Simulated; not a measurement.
**Na+ + HH (NaH₂+): an exchange reaction of three atoms**

How does the energy of Na+ + HH (the system Na + H₂), charge +1 change over two coordinates at once? A grid of runs gives the map.

Computed with an electronic-structure code. Level: RKS CAM-B3LYP-D4/aug-cc-pVTZ.

## 1. Reference: H₂ by itself

input.yaml

```yaml
crystal:
  periodic: [false, false, false]
  atoms:
    - { symbol: H, position_ang: [0.0, 0.0, 0.0] }
    - { symbol: H, position_ang: [0.74, 0.0, 0.0] }
basis:
  gaussian: { orbitals: aug-cc-pVTZ }
hamiltonian:
  xc: { name: CAM-B3LYP }
  dispersion: d4
output:
  forces: true
relax:
  f_tol: 0.003
  max_steps: 120
```

Run with:

```
> dft run input.yaml --threads 1 --pin off --max-ram 2560MiB --backend cpu --events-out ev --progress --plain --runs-dir out
```

The program printed, cut to the lines that bear on the results:

```text
Warning: RAYON_NUM_THREADS=1 ignored (pool sized by the plan → 1); use --threads N
[...]
Functional definition: CAM-B3LYP
[...]
128 factors; their error is unknown
104 factors; integrals over basis functions are off by at most 2.8e-6 eV
[...]
mean field -31.88050014 eV, -1.1715867706 hartree, gradient 4.6e-5 eV, S^2 0.000000; 0 other end points of the search recorded, 0 dependent functions left out
[...]
reference -31.88056994 eV, -1.1715893358 hartree; 1, 1 occupied and 45, 45 virtual orbitals, 128 factors
relax step   1: F+E_penalty+E_count = -31.88201182 eV  Δ(F+E_penalty+E_count) = +0.000e0 eV  max|allowed force component| = 1.988e-1 eV/Å  Δτ_max = 0.0000 Å  (22 SCF iters, accepted)
[...]
relax step   2: F+E_penalty+E_count = -31.88254734 eV  Δ(F+E_penalty+E_count) = -5.355e-4 eV  max|allowed force component| = 8.740e-3 eV/Å  Δτ_max = 0.0026 Å  (23 SCF iters, accepted)
[...]
relax step   3: F+E_penalty+E_count = -31.88254840 eV  Δ(F+E_penalty+E_count) = -1.060e-6 eV  max|allowed force component| = 3.076e-5 eV/Å  Δτ_max = 0.0001 Å  (16 SCF iters, accepted)
128 factors; their error is unknown
104 factors; integrals over basis functions are off by at most 2.9e-6 eV
[...]
mean field -31.88103522 eV, -1.1716064347 hartree, gradient 2.8e-5 eV, S^2 0.000000; 1 other end points of the search recorded, 0 dependent functions left out
[...]
reference -31.88110525 eV, -1.1716090083 hartree; 1, 1 occupied and 45, 45 virtual orbitals, 128 factors
Total energy: -31.88261843 eV, -1.1716646164 hartree
Atom 0 at    -0.002714    -0.000000    -0.000000 Å, force    -0.000031    -0.000000     0.000000 eV/Å
Atom 1 at     0.742714     0.000000     0.000000 Å, force     0.000031     0.000000    -0.000000 eV/Å
Dipole moment:    -0.000000     0.000000    -0.000000 e Å
```

Wall time 0.74 s (1 thread of Arm Neoverse V1, shared host); peak memory 0.072 GiB.

Step by step:

| step | energy from step 1 (eV) | largest force component (eV/Å) |
| --- | --- | --- |
| 1 | 0.0000 | 0.1988 |
| 2 | -0.0005 | 0.0087 |
| 3 | -0.0005 | 0.0000 |

The bond:

| bond | before (Å) | after (Å) | change (Å) |
| --- | --- | --- | --- |
| H1–H2 | 0.740 | 0.745 | +0.005 |

## 2. The grid

- distance Na1–H2: 17 values from 1.576 to 3.576 Å
- distance H2–H3: 17 values from 0.592 to 2.592 Å

Nothing else is relaxed (the angle Na1–H2–H3 is fixed at 180 degrees). Energies count from Na with charge +1 far from the relaxed H2 (each part in its own basis). Points are written as (first, second).

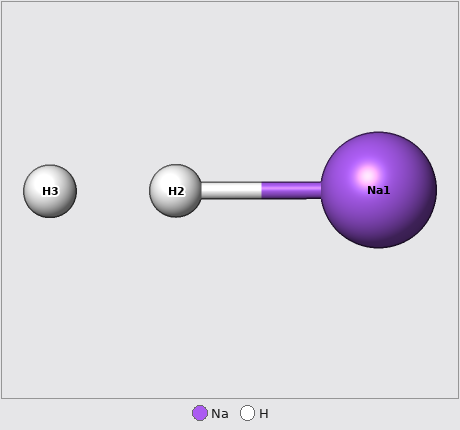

The geometry at (2.259 Å, 1.404 Å).

Of the runs on the grid, 3 are shown in the steps below; the others differ only in the two coordinates.

## 3. The run at (2.259 Å, 1.404 Å)

input.yaml

```yaml
crystal:
  periodic: [false, false, false]
  atoms:
    - { symbol: Na, position_ang: [-2.259, 0.0, 0.0] }
    - { symbol: H, position_ang: [0.0, 0.0, 0.0] }
    - { symbol: H, position_ang: [1.404, 0.0, 0.0] }
total_charge: 1
basis:
  gaussian: { orbitals: aug-cc-pVTZ }
hamiltonian:
  xc: { name: CAM-B3LYP }
  dispersion: d4
output:
  forces: true
```

Run with:

```
> dft run input.yaml --threads 1 --pin off --max-ram 2560MiB --backend cpu --events-out ev --progress --plain --runs-dir out
```

The program printed, cut to the lines that bear on the results:

```text
Warning: RAYON_NUM_THREADS=1 ignored (pool sized by the plan → 1); use --threads N
[...]
[... 1 set-up line as earlier in the session ...]
[...]
443 factors; their error is unknown
218 factors; integrals over basis functions are off by at most 1.4e-4 eV
[...]
mean field -4439.55989129 eV, -163.1508167631 hartree, gradient 1.8e-5 eV, S^2 0.000000; 0 other end points of the search recorded, 0 dependent functions left out
[...]
reference -4439.55998527 eV, -163.1508202169 hartree; 6, 6 occupied and 90, 90 virtual orbitals, 443 factors
Total energy: -4439.57969583 eV, -163.1515445667 hartree
Atom 0 at    -2.259000     0.000000     0.000000 Å, force    -0.178633    -0.000000     0.000000 eV/Å
Atom 1 at     0.000000     0.000000     0.000000 Å, force     4.752770     0.000000    -0.000000 eV/Å
Atom 2 at     1.404000     0.000000     0.000000 Å, force    -4.574137    -0.000000     0.000000 eV/Å
Dipole moment:    -0.096362    -0.000000     0.000000 e Å
```

It took 1.8 s on 1 thread of Arm Neoverse V1, shared host; peak memory 0.13 GiB.

That is 59 kcal/mol from the zero.

## 4. The run at (2.523 Å, 2.273 Å)

input.yaml

```yaml
crystal:
  periodic: [false, false, false]
  atoms:
    - { symbol: Na, position_ang: [-2.523, 0.0, 0.0] }
    - { symbol: H, position_ang: [0.0, 0.0, 0.0] }
    - { symbol: H, position_ang: [2.273, 0.0, 0.0] }
total_charge: 1
basis:
  gaussian: { orbitals: aug-cc-pVTZ }
hamiltonian:
  xc: { name: CAM-B3LYP }
  dispersion: d4
output:
  forces: true
```

Run with:

```
> dft run input.yaml --threads 1 --pin off --max-ram 2560MiB --backend cpu --events-out ev --progress --plain --runs-dir out
```

The program printed, cut to the lines that bear on the results:

```text
Warning: RAYON_NUM_THREADS=1 ignored (pool sized by the plan → 1); use --threads N
[...]
[... 1 set-up line as earlier in the session ...]
[...]
443 factors; their error is unknown
218 factors; integrals over basis functions are off by at most 1.4e-4 eV
[...]
mean field -4436.61815506 eV, -163.0427099508 hartree, gradient 1.9e-5 eV, S^2 0.000000; 0 other end points of the search recorded, 0 dependent functions left out
[...]
reference -4436.61826659 eV, -163.0427140495 hartree; 6, 6 occupied and 90, 90 virtual orbitals, 443 factors
Total energy: -4436.64671413 eV, -163.0437594770 hartree
Atom 0 at    -2.523000     0.000000     0.000000 Å, force     0.141300     0.000000    -0.000000 eV/Å
Atom 1 at     0.000000     0.000000     0.000000 Å, force     2.131114    -0.000000     0.000000 eV/Å
Atom 2 at     2.273000     0.000000     0.000000 Å, force    -2.272414     0.000000    -0.000000 eV/Å
Dipole moment:     0.087292     0.000000     0.000000 e Å
```

Wall time 1.6 s (1 thread of Arm Neoverse V1, shared host); peak memory 0.13 GiB.

That is 127 kcal/mol from the zero.

## 5. Grid point (2.388 Å, 0.726 Å)

input.yaml

```yaml
crystal:
  periodic: [false, false, false]
  atoms:
    - { symbol: Na, position_ang: [-2.388, 0.0, 0.0] }
    - { symbol: H, position_ang: [0.0, 0.0, 0.0] }
    - { symbol: H, position_ang: [0.726, 0.0, 0.0] }
total_charge: 1
basis:
  gaussian: { orbitals: aug-cc-pVTZ }
hamiltonian:
  xc: { name: CAM-B3LYP }
  dispersion: d4
output:
  forces: true
```

Run with:

```
> dft run input.yaml --threads 1 --pin off --max-ram 2560MiB --backend cpu --events-out ev --progress --plain --runs-dir out
```

The program printed, cut to the lines that bear on the results:

```text
Warning: RAYON_NUM_THREADS=1 ignored (pool sized by the plan → 1); use --threads N
[...]
[... 1 set-up line as earlier in the session ...]
[...]
443 factors; their error is unknown
218 factors; integrals over basis functions are off by at most 1.4e-4 eV
[...]
mean field -4442.19447389 eV, -163.2476358879 hartree, gradient 3.1e-5 eV, S^2 0.000000; 0 other end points of the search recorded, 0 dependent functions left out
[...]
reference -4442.19455092 eV, -163.2476387188 hartree; 6, 6 occupied and 90, 90 virtual orbitals, 443 factors
Total energy: -4442.21474773 eV, -163.2483809377 hartree
Atom 0 at    -2.388000     0.000000     0.000000 Å, force    -0.013486    -0.000000    -0.000000 eV/Å
Atom 1 at     0.000000     0.000000     0.000000 Å, force    -0.734941     0.000000     0.000000 eV/Å
Atom 2 at     0.726000     0.000000     0.000000 Å, force     0.748426    -0.000000    -0.000000 eV/Å
Dipole moment:    -0.287544     0.000000    -0.000000 e Å
```

It took 1.7 s on 1 thread of Arm Neoverse V1, shared host; peak memory 0.13 GiB.

On the map this point reads −1.3 kcal/mol.

## 6. Energy over the grid

289 points were computed. Energies in kcal/mol, from Na with charge +1 far from the relaxed H2 (each part in its own basis); the table lists every other line.

| distance H2–H3 (Å) ↓, distance Na1–H2 (Å) → | 1.576 | 1.710 | 1.906 | 2.135 | 2.388 | 2.662 | 2.952 | 3.257 | 3.576 |
| --- | --- | --- | --- | --- | --- | --- | --- | --- | --- |
| 2.592 | 156 | 149 | 144 | 141 | 141 | 142 | 144 | 145 | 146 |
| 2.273 | 142 | 135 | 129 | 127 | 127 | 128 | 129 | 130 | 131 |
| 1.968 | 124 | 117 | 111 | 109 | 108 | 109 | 110 | 111 | 112 |
| 1.678 | 101 | 94 | 89 | 86 | 86 | 86 | 87 | 88 | 88 |
| 1.404 | 74 | 67 | 62 | 60 | 59 | 59 | 60 | 61 | 61 |
| 1.151 | 45 | 39 | 34 | 32 | 31 | 31 | 32 | 32 | 33 |
| 0.922 | 21 | 15 | 10 | 8 | 7 | 7 | 8 | 8 | 9 |
| 0.726 | 11 | 5 | 1 | −1 | −1 | −1 | −1 | 0 | 0 |
| 0.592 | 24 | 18 | 14 | 13 | 12 | 13 | 13 | 13 | 13 |

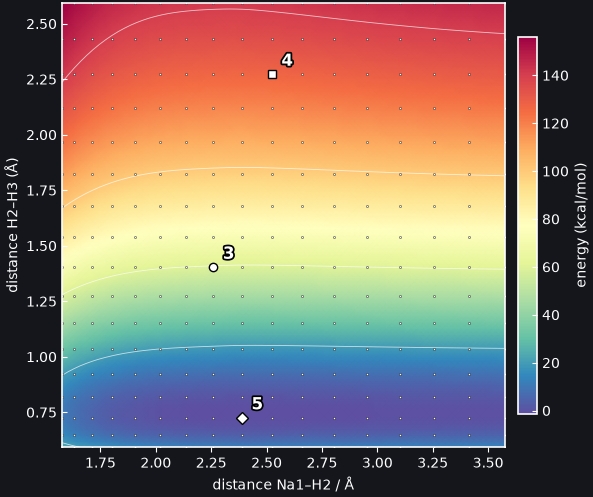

The map; numbers mark the steps of this session that print a point's run. Drawn: a smooth colour map, dots at the grid points. Between grid points the surface is interpolated.

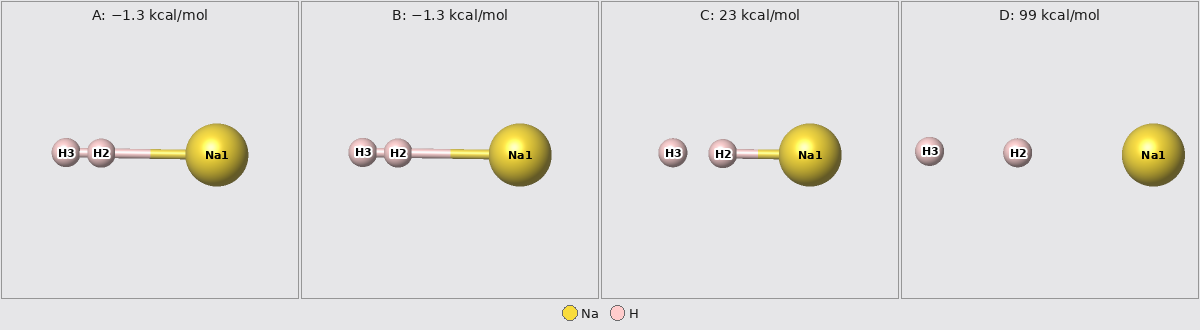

Structures on the grid, at one scale: A at (2.388 Å, 0.726 Å); B at (2.523 Å, 0.726 Å); C at (1.803 Å, 1.033 Å); D at (2.805 Å, 1.821 Å).

On the same grid, largest force on an atom (eV/Å):

```csv
"distance H2–H3 (Å) ↓, distance Na1–H2 (Å) →",1.576,1.710,1.906,2.135,2.388,2.662,2.952,3.257,3.576
2.592,4.6,3.4,2.4,1.8,1.7,1.7,1.7,1.7,1.8
2.273,5.2,4.0,3.0,2.4,2.3,2.3,2.3,2.3,2.4
1.968,5.9,4.7,3.7,3.2,3.0,3.0,3.0,3.1,3.1
1.678,6.6,5.5,4.5,4.0,3.8,3.8,3.9,3.9,3.9
1.404,7.4,6.2,5.3,4.8,4.6,4.6,4.6,4.7,4.7
1.151,7.6,6.5,5.6,5.1,4.9,4.9,4.9,4.9,4.9
0.922,6.4,5.3,4.4,4.0,3.7,3.7,3.8,3.8,3.8
0.726,2.4,1.4,0.7,0.7,0.7,0.8,0.8,0.8,0.8
0.592,9.1,9.2,9.3,9.4,9.4,9.4,9.4,9.4,9.4
```

## 7. Outcome

| quantity | value |
| --- | --- |
| lowest point | (2.388 Å, 0.726 Å), −1.3 kcal/mol |
| highest computed point | (1.576 Å, 2.592 Å), 158 kcal/mol above the lowest |
| largest force on an atom (eV/Å) | 0.7 at (1.906 Å, 0.726 Å) to 9.4 at (2.805 Å, 0.592 Å); 0.7 at the lowest point |
| time for the whole task | 8.3 min on 1 thread, shared host |

In words: The lowest computed point is at (2.388 Å, 0.726 Å), −1.3 kcal/mol from Na with charge +1 far from the relaxed H2 (each part in its own basis). The highest computed point, (1.576 Å, 2.592 Å), lies 158 kcal/mol above the lowest. The reference is spin-restricted, so regions with a bond pulled apart lie too high.
